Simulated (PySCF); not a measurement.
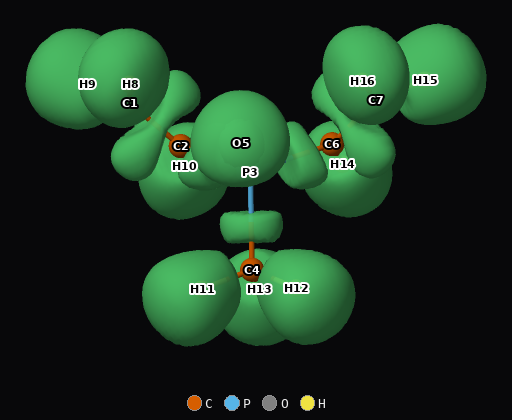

The picture shows: C₅H₉OP (SMILES C=CP(C)(=O)C=C). Isosurface of the electron localisation function at 0.75 (green), seen across its widest extent. Only the valence region is drawn (cores and ρ < 0.01 e/Å³ removed).

Geometry: GFN2-xTB.

All numbers below come from PBE0/def2-SVPD, SCF density, gas phase in PySCF.

```json
{"atom": "C", "x (Å)": "-1.6421", "y (Å)": "1.9385", "z (Å)": "0.5091"}
{"atom": "C", "x (Å)": "-1.2483", "y (Å)": "0.9273", "z (Å)": "-0.2437"}
{"atom": "P", "x (Å)": "0.0026", "y (Å)": "-0.2149", "z (Å)": "0.4141"}
{"atom": "C", "x (Å)": "-0.7423", "y (Å)": "-1.8810", "z (Å)": "0.2056"}
{"atom": "O", "x (Å)": "0.4352", "y (Å)": "0.0768", "z (Å)": "1.7840"}
{"atom": "C", "x (Å)": "1.3277", "y (Å)": "-0.1509", "z (Å)": "-0.8275"}
{"atom": "C", "x (Å)": "2.5447", "y (Å)": "0.1847", "z (Å)": "-0.4395"}
{"atom": "H", "x (Å)": "-1.2281", "y (Å)": "2.0541", "z (Å)": "1.4988"}
{"atom": "H", "x (Å)": "-2.3696", "y (Å)": "2.6671", "z (Å)": "0.1879"}
{"atom": "H", "x (Å)": "-1.6224", "y (Å)": "0.7567", "z (Å)": "-1.2429"}
{"atom": "H", "x (Å)": "-1.6002", "y (Å)": "-1.9473", "z (Å)": "0.8726"}
{"atom": "H", "x (Å)": "-0.0005", "y (Å)": "-2.6175", "z (Å)": "0.5096"}
{"atom": "H", "x (Å)": "-1.0522", "y (Å)": "-2.0656", "z (Å)": "-0.8184"}
{"atom": "H", "x (Å)": "1.0777", "y (Å)": "-0.3727", "z (Å)": "-1.8550"}
{"atom": "H", "x (Å)": "3.3821", "y (Å)": "0.2573", "z (Å)": "-1.1151"}
{"atom": "H", "x (Å)": "2.7283", "y (Å)": "0.3962", "z (Å)": "0.6025"}
```

Question: Describe the localisation domains.

Answer: At this value the surface marks out two regions between bonded C–C atoms (shared pairs), three regions between bonded C–P atoms (shared pairs), nine regions around hydrogen nuclei and one region wrapped around O (its lone pairs, merged into a ring or cap).

Values along some short contacts:
C–C (1.32 Å): the ELF peaks at about 0.95 between the atoms; a short, multiple covalent bond. P–O (1.47 Å): the ELF peaks at about 0.85 between the atoms (a short, strongly polar bond).

The TDDFT PBE0/def2-SVPD run behind this (16 atoms in its input) took 46 s (wall time) on one thread of Intel Xeon Platinum 8488C, with a peak memory of 0.87 GiB. The host was shared with other jobs, which can slow a run.
